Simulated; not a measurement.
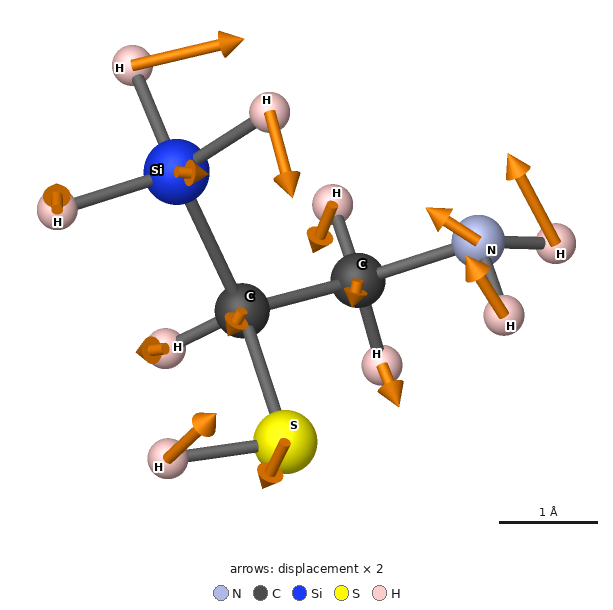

A relaxation of C₂H₉NSSi (coarse preliminary run). The starting structure is drawn; orange arrows show the displacements, magnified 2 times. The two geometries are superimposed by the best rigid fit.

The picture is a ball-and-stick view, seen at a tilt.

The start comes from a force field.

Method: RKS PBE-D4/def2-SVP. (force threshold 0.03 eV/Å; at most 200 steps)

Question: Atoms of which element are displaced furthest, and by how much?

Answer: Hydrogen: up to 0.60 Å, against 0.35 Å for sulfur.

Question: What happened in the run?

Answer: After 8 accepted moves (9 points after the start) the energy has fallen by 0.554 eV. The largest force component goes from 2.6 to 0.011 eV/Å. The line search rejected the trial step at point 7 of the run, counted from 0. The largest move after the best rigid fit is that of an H atom, 0.60 Å. Largest moves by element: H 0.60 Å, S 0.35 Å, N 0.32 Å, Si 0.19 Å, C 0.18 Å. Among the contacts that change: H–Si 1.586 → 1.505 Å, H–Si 1.445 → 1.512 Å, C–H 1.047 → 1.110 Å, H–S 1.300 → 1.363 Å. Among the angles between lasting bonds that change: N–C–H 107.7° → 115.4°, C–C–Si 117.1° → 109.6°, C–Si–H 104.2° → 110.5°. Among other motions, groups turn about C–S by about 35°.

Timing: a run of the calculation behind this (14 atoms in its input) took 14 s (wall time) on 4 threads of Intel Xeon Platinum 8488C. Command: `dft run in.yaml --threads 4 --pin off --events-out ev --progress --plain --max-ram 10444MiB`. The host was shared, so the time is rough. The program was a development build.
